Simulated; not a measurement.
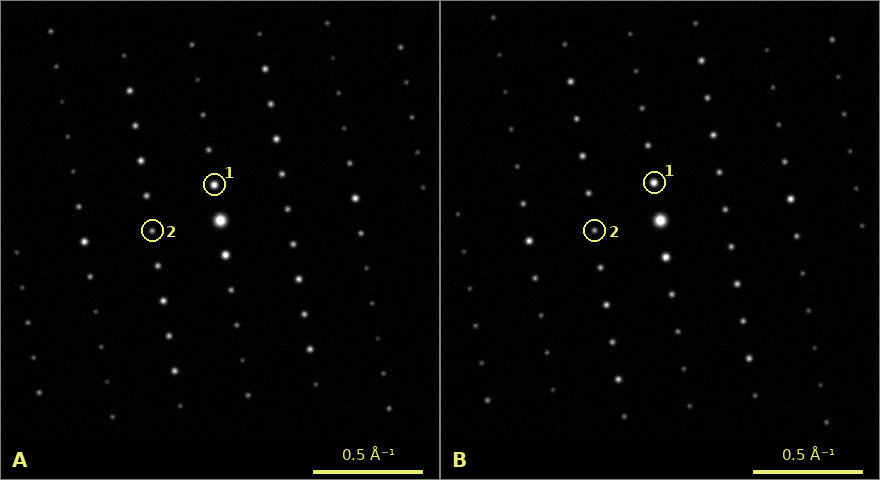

Kinematic electron diffraction patterns (300 kV, B = 0.5 Å², same scale) along [110] of the run's own cell, for the start and the end of one relaxation of NaP2 with DFT PBE, scalar-relativistic, plane waves, PAW. k mesh 8×8×6. The start is a generated model structure, and the relaxation ends in the nearest stationary point of its symmetry, not necessarily the ground state. Spot 1 is 0 0 -1 and spot 2 is -1 1 0 in both.

Start structure:

```yaml
crystal:
  lattice:
    - [4.46702, 0.00000, 0.00000]
    - [0.00000, 4.46702, 0.00000]
    - [0.00000, 0.00000, 6.10624]
  atoms:
    - { symbol: Na, position: [0.00000, 0.50000, 0.64288] }
    - { symbol: Na, position: [0.50000, 0.00000, 0.35712] }
    - { symbol: P, position: [0.00000, 0.00000, 0.00000] }
    - { symbol: P, position: [0.50000, 0.50000, 0.00000] }
    - { symbol: P, position: [0.00000, 0.50000, 0.15109] }
    - { symbol: P, position: [0.50000, 0.00000, 0.84891] }
```

**Which pattern belongs to the start structure, and which to the relaxed one?**

A is the start: its cell gives d(1) = 6.106 Å, d(2) = 3.159 Å and an angle of 90.0°. B is the relaxed structure, with d(1) = 5.748 Å (-5.9 %), d(2) = 3.272 Å (+3.6 %) and 90.0°.

**Summarise the relaxation behind the change.**

The volume changed by +1.0 % to 20.51 Å³ an atom; with the mean shift removed, the atoms moved by up to 0.08 Å relative to the cell; the space group stayed P4/nmm (No. 129); the free energy fell by 28 meV an atom. Relaxed cell: a = 4.627 Å, b = 4.627 Å, c = 5.748 Å, α = 90.00°, β = 90.00°, γ = 90.00°.

Run time: the PBE cell relaxation behind this (6 atoms in its input) took 68 s on one thread of Arm Neoverse V1, with a peak memory of 0.44 GiB. Launch command: `dft run input.yaml --threads 1 --pin off --max-ram 2560MiB --backend cpu --events-out ev --progress --plain --runs-dir out`. The host was shared with other jobs. The program was a development build.
